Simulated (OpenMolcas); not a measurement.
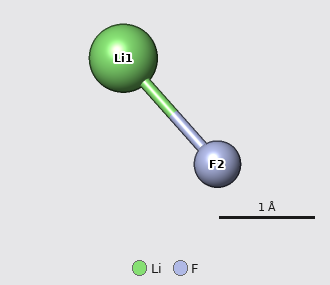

*The structure as given in the input (ball-and-stick view, seen at an oblique angle; atoms are numbered from 1 in the order of the input). Sticks mark near contacts.*

Bond lengths as drawn: F–Li 1.56 Å.

Single-point calculation, with input and output: LiF (charge +1)

- system: LiF, charge +1, multiplicity 2
- method: CASSCF/STO-3G (OpenMolcas 26.06)

The geometry is that of the parent species in another charge or spin state. The geometry comes from this level: PBE0-D4/def2-TZVP.

### Input file
```
&GATEWAY
  BasLib = $CurrDir
  Coord
  2
  angstrom
  Li      -0.664430       0.218370      -0.344950
  F        0.664430      -0.218370       0.344950
  Basis = STO-3G
  Group = NoSym

&SEWARD

&RASSCF
  FileOrb = $CurrDir/step1.RasOrb
  Spin = 2
  Nactel = 3 0 0
  Inactive = 4
  Ras2 = 3
  OrbListing = Nothing
```

Machine: 1 thread of Arm Neoverse V1, 24 GiB of memory available, shared host.

Launch command:
```bash
export MOLCAS_MEM=1860
pymolcas step2.inp > step2.log
```

### Log
```
--- Start Module: gateway ---

                                              &GATEWAY

                       available to each process: 1.9 GB of memory, 1 thread

 Basis Set     1 Label: LI.STO-3G
 Basis set is read from library:.
 basistype.tbl is not found

 Basis Set     2 Label: F.STO-3G
 Basis set is read from library:.
 basistype.tbl is not found

++    Symmetry information:
      ---------------------

                    Character Table for C1

                             E
                    a        1  x, y, xy, Rz, z, xz, Ry, yz, Rx, I
--

++    Basis set information:
      ----------------------

      Basis set label: LI.STO-3G.........

      Electronic valence basis set:
      ------------------
      Associated Effective Charge   3.000000 au
      Associated Actual Charge      3.000000 au
      Nuclear Model: Point charge

      Shell  nPrim  nBasis  Cartesian Spherical Contaminant
         s       6       2        X
         p       3       1        X

      Basis set label: F.STO-3G.........

      Electronic valence basis set:
      ------------------
      Associated Effective Charge   9.000000 au
      Associated Actual Charge      9.000000 au
      Nuclear Model: Point charge

      Shell  nPrim  nBasis  Cartesian Spherical Contaminant
         s       6       2        X
         p       3       1        X
--

++    Molecular structure info:
      -------------------------

                    ************************************************
                    **** Cartesian Coordinates / bohr, angstrom ****
                    ************************************************

     Center  Label                x              y              z                     x              y              z
        1      LI1             -1.255591       0.412659      -0.651861             -0.664430       0.218370      -0.344950
        2      F2               1.255591      -0.412659       0.651861              0.664430      -0.218370       0.344950
--

            Nuclear Potential Energy              9.16077000 au

--- Stop Module: gateway /rc=_RC_ALL_IS_WELL_ ---

--- Start Module: seward ---

                                              &SEWARD

                       available to each process: 1.9 GB of memory, 1 thread

               SEWARD will generate:
                  Multipole Moment integrals up to order  2
                  Kinetic Energy integrals
                  Nuclear Attraction integrals (point charge)
                  One-Electron Hamiltonian integrals
                  Velocity integrals
                  Orbital angular momentum around (  0.5783  -0.1901   0.3003 )
                  Velocity quadrupole around (  0.5783  -0.1901   0.3003 )
                  Two-Electron Repulsion integrals

                   Integrals are discarded if absolute value <: 1.00E-14
                   Integral cutoff threshold is set to       <: 1.00E-16

            Nuclear Potential Energy              9.16077000 au

      Basis set specifications :
      Symmetry species         a
      Basis functions           10

--- Stop Module: seward /rc=_RC_ALL_IS_WELL_ ---

--- Start Module: rasscf ---

                                              &RASSCF

                       available to each process: 1.9 GB of memory, 1 thread

      Header of the ONEINT file:
      --------------------------

      OrdInt status: non-squared

      Cartesian coordinates in angstrom:
      -----------------------------------------------------
      No.  Label        X            Y            Z
      -----------------------------------------------------
       1   LI1       -0.66443000   0.21837000  -0.34495000
       2   F2         0.66443000  -0.21837000   0.34495000
      -----------------------------------------------------
      Nuclear repulsion energy =    9.16077000

++    Wave function specifications:
      -----------------------------

      Number of closed shell electrons           8
      Number of electrons in active shells       3
      Max number of holes in RAS1 space          0
      Max nr of electrons in RAS3 space          0
      Number of inactive orbitals                4
      Number of active orbitals                  3
      Number of secondary orbitals               3
      Spin quantum number                      0.5
      State symmetry                             1
--

++    Orbital specifications:
      -----------------------

      Symmetry species                           1
                                                 a
      Frozen orbitals                            0
      Inactive orbitals                          4
      Active orbitals                            3
      RAS1 orbitals                              0
      RAS2 orbitals                              3
      RAS3 orbitals                              0
      Secondary orbitals                         3
      Deleted orbitals                           0
      Number of basis functions                 10
--

++    CI expansion specifications:
      ----------------------------

      Number of CSFs                             8
      Number of determinants                     9
      Number of root(s) required                 1
      Root chosen for geometry opt.              1
      CI root used                               1

      highest root included in the CI            1
      max. size of the explicit Hamiltonian      8
--

++    Optimization specifications:
      ----------------------------

      RASSCF algorithm: Conventional
      Maximum number of macro iterations       200
      Maximum number of SX iterations          100
      Threshold for RASSCF energy            1.000E-08
      Threshold for max MO rotation          1.000E-01
      Threshold for max BLB element          1.000E-04
      Level shift parameter                  5.000E-01
      Make Quasi-Newton update
--

      The MO-coefficients are taken from the file:
      step1.RasOrb
      Title: RASSCF canonical orbitals for CASPT2

      Total molecular charge    1.00

      ************************************************************************************************************************
      *                                            Wave function control section                                             *
      ************************************************************************************************************************

                                         RASSCF iterations: Energy and convergence statistics
                                         ----------------------------------------------------

          iter iter root      energy       change     param      element    value   shift minimum  type update hh:mm:ss
 Nr of preliminary CI iterations:   1
        1   1    4    1  -105.16166244    0.00E+00   2.88E-02    5   8 1 -7.35E-06   0.13   0.00    SX    NO    0:00:00
        2   1    4    1  -105.16166282   -3.75E-07*  3.53E-02    7  10 1  7.19E-06   0.13   0.00    SX    NO    0:00:00
        3   1    4    1  -105.16166339   -5.75E-07* -4.46E-02    7  10 1  9.13E-06   0.13   0.00    SX    NO    0:00:00
        4   1    4    1  -105.16166433   -9.38E-07* -5.81E-02    7  10 1  1.20E-05   0.13   0.00    SX    NO    0:00:00
        5   1    5    1  -105.16166598   -1.65E-06* -7.42E-02    7  10 1  1.65E-05   0.13   2.50    LS   YES    0:00:00
        6   1    6    1  -105.16166894   -2.96E-06* -9.09E-02    7  10 1  2.35E-05   0.13   2.50    LS   YES    0:00:00
        7   1    7    1  -105.16167410   -5.16E-06* -1.82E-01*   3   7 1 -3.88E-05   0.13   2.50    QN   YES    0:00:00
        8   1    6    1  -105.16166543    8.67E-06* -1.38E-01*   3   7 1 -2.15E-05   0.13  -0.50    LS   YES    0:00:00
        9   1    5    1  -105.16167138   -5.94E-06* -1.46E-01*   3   7 1 -3.21E-05   0.13   2.50    LS   YES    0:00:00
       10   1    7    1  -105.16168221   -1.08E-05* -2.08E-01*   3   7 1 -6.07E-05   0.13   2.50    QN   YES    0:00:00
       11   1    8    1  -105.16166825    1.40E-05* -1.52E-01*   3   7 1 -3.55E-05   0.13  -0.50    LS   YES    0:00:00
       12   1    7    1  -105.16167744   -9.19E-06* -1.56E-01*   3   7 1 -5.04E-05   0.13   2.50    LS   YES    0:00:00
       13   1    7    1  -105.16169243   -1.50E-05* -2.31E-01*   3   7 1 -8.47E-05   0.13   2.50    QN   YES    0:00:00
       14   1    9    1  -105.16167241    2.00E-05* -1.63E-01*   3   7 1 -5.81E-05   0.13  -0.50    LS   YES    0:00:00
       15   1    7    1  -105.16168522   -1.28E-05* -1.64E-01*   3   7 1 -7.28E-05   0.13   2.50    LS   YES    0:00:00
       16   1    7    1  -105.16170410   -1.89E-05*  1.70E-01*   3   7 1 -1.05E-04*  0.13   2.50    QN   YES    0:00:00
       17   1    9    1  -105.16170481   -7.06E-07*  3.18E-01*   3   5 1 -1.26E-04*  0.13  -0.50    QN   YES    0:00:00
       18   1    7    1  -105.16174254   -3.77E-05* -1.73E-01*   3   7 1 -2.39E-04*  0.13   2.19    SX   YES    0:00:00
       19   1    8    1  -105.16197948   -2.37E-04* -1.48E-01*   3   5 1 -5.44E-04*  0.13   2.50    LS   YES    0:00:00
       20   1    8    1  -105.16234985   -3.70E-04* -1.35E-01*   1   7 1  1.33E-03*  0.13   2.50    LS   YES    0:00:00
       21   1    8    1  -105.16272646   -3.77E-04*  4.45E-01*   1   7 1  2.46E-03*  0.13   2.50    QN   YES    0:00:00
       22   1    8    1  -105.16203994    6.87E-04*  4.45E-01*   1   7 1  1.26E-03*  0.13  -0.50    QN   YES    0:00:00
       23   1    8    1  -105.16272503   -6.85E-04*  1.82E-01*   1   7 1  2.46E-03*  0.13   1.65    LS   YES    0:00:00
       24   1    8    1  -105.16290311   -1.78E-04* -1.49E-01*   1   7 1  2.62E-03*  0.13   1.66    QN   YES    0:00:00
       25   1    8    1  -105.16315198   -2.49E-04* -7.75E-02    1   7 1  2.01E-03*  0.11   1.33    QN   YES    0:00:00
       26   1    8    1  -105.16312742    2.46E-05*  9.85E-02    1   7 1  1.43E-03*  0.11  -0.42    SX   YES    0:00:00
       27   1    9    1  -105.16325358   -1.26E-04*  2.36E-01*   1   7 1  8.47E-04*  0.09   2.50    QN   YES    0:00:00
       28   1    9    1  -105.16354631   -2.93E-04*  1.42E-01*   4   7 1 -1.78E-03*  0.07   2.02    LS   YES    0:00:00
       29   1    8    1  -105.16364516   -9.88E-05* -1.07E-01*   4   7 1 -2.63E-03*  0.08   1.89    QN   YES    0:00:00
       30   1    8    1  -105.16370803   -6.29E-05* -8.32E-02    4   7 1 -2.21E-03*  0.08   2.08    LS   YES    0:00:00
       31   1    8    1  -105.16373055   -2.25E-05* -6.29E-02    4   7 1 -1.83E-03*  0.08   1.44    QN   YES    0:00:00
       32   1    7    1  -105.16375102   -2.05E-05* -4.96E-02    4   7 1 -8.17E-04*  0.08   1.89    LS   YES    0:00:00
       33   1    7    1  -105.16375687   -5.85E-06*  1.94E-02    4   8 1 -5.13E-04*  0.08   1.15    QN   YES    0:00:00
       34   1    6    1  -105.16375849   -1.62E-06* -2.76E-03    3   7 1 -1.74E-04*  0.08   1.16    QN   YES    0:00:00
       35   1    6    1  -105.16375855   -5.39E-08* -2.82E-04    3   7 1 -5.32E-05   0.08   1.16    QN   YES    0:00:00
       36   1    5    1  -105.16375855   -4.93E-09  -3.23E-04    4   7 1  1.35E-05   0.08   1.21    QN   YES    0:00:00
      Convergence after 36 iterations
       37   1    5    1  -105.16375855   -5.32E-10  -3.23E-04    3   7 1  1.51E-06   0.08   1.21    QN   YES    0:00:00

      ************************************************************************************************************************
                                                      Wave function printout:
                       occupation of active orbitals, and spin coupling of open shells (u,d: Spin up or down)
      ************************************************************************************************************************

      Note: transformation to natural orbitals
      has been made, which may change the order of the CSFs.

      printout of CI-coefficients larger than  0.05 for root  1
      energy=    -105.163759
      conf/sym  111     Coeff  Weight
             1  2u0   0.99934 0.99867

      Natural orbitals and occupation numbers for root  1
      sym 1:   1.998119   1.000000   0.001881

      ************************************************************************************************************************
      *                                                    Final results                                                     *
      ************************************************************************************************************************

++    Final optimization conditions:
      ------------------------------

      Average CI energy                            -105.16375855
      RASSCF energy for state  1                   -105.16375855
      Super-CI energy                                -0.00000000
      RASSCF energy change                           -0.00000000
      Max change in MO coefficients              -2.729E-04
      Max non-diagonal density matrix element    -3.225E-04
      Maximum BLB matrix element                  1.514E-06
      (orbital pair   3,   7 in symmetry   1)
      Norm of electronic gradient            3.226E-06
--

      Final state energy(ies):
      ------------------------

::    RASSCF root number  1 Total energy:   -105.16375855
      Von Neumann Entropy (Root   1) =  0.51081

      Mulliken population analysis for root number:  1
      -----------------------------------------------

++    Molecular charges:
      ------------------

      Mulliken charges per centre
      ---------------------------

                LI1     F2
      Total    2.1822  8.8178

      N-E      0.8178  0.1822

      Total electronic charge=   11.000000

      Total            charge=    1.000000
--

      Expectation values of various properties for root number:  1
      -----------------------------------------------------------

++    Molecular properties:
      ---------------------

      Charge (e):
                      =    1.0000
      Dipole Moment (debye):
      Origin of the operator (angstrom)=    0.3060   -0.1006    0.1589
                   X= -4.0762E+00               Y=  1.3397E+00               Z= -2.1162E+00           Total=  4.7842E+00
      Center of Charge (angstrom)
                     X=   -0.54259370               Y=    0.17832763               Z=   -0.28169672
      Quadrupole Moment (debye*angstrom):
      Origin of the operator (angstrom)=    0.3060   -0.1006    0.1589
                  XX= -2.0432E-01              XY= -1.3316E+00              XZ=  2.4398E+00              YY= -3.6795E+00
                  YZ= -7.1406E-01              ZZ= -3.6515E+00
      In traceless form (debye*angstrom)
                  XX=  3.4612E+00              XY= -1.9974E+00              XZ=  3.6597E+00              YY= -1.7516E+00
                  YZ= -1.0711E+00              ZZ= -1.7096E+00
--

      Mulliken spin population analysis for root number:  1
      ---------------------------------------------------

++    Molecular charges:
      ------------------

      Mulliken spin population per centre
      ---------------------------

                LI1     F2
      Total    0.0034  0.9966

      Total electronic spin=    1.000000
--

      Average orbitals are written to the RASORB file
      Natural orbitals for root   1 are written to the RASORB.1 file
      Spin density orbitals for root   1 are written to the SPDORB.1 file

--- Stop Module: rasscf /rc=_RC_ALL_IS_WELL_ ---
--- Module rasscf spent 1 second ---

.##################.
.# Happy landing! #.
.##################.

    Timing: Wall=2.06 User=1.56 System=0.48
```

### Summary

| quantity | value |
| --- | --- |
| outcome | converged |
| total energy | −105.163759 hartree |
| CASSCF energy | −105.163759 hartree |
| basis functions | 10 |
| wall time | 2.3 s |
| peak memory | 0.37 GiB |

### Remarks

The record of the run, not the program, notes: an active orbital turned away from the chosen space; an active orbital is nearly full or empty.
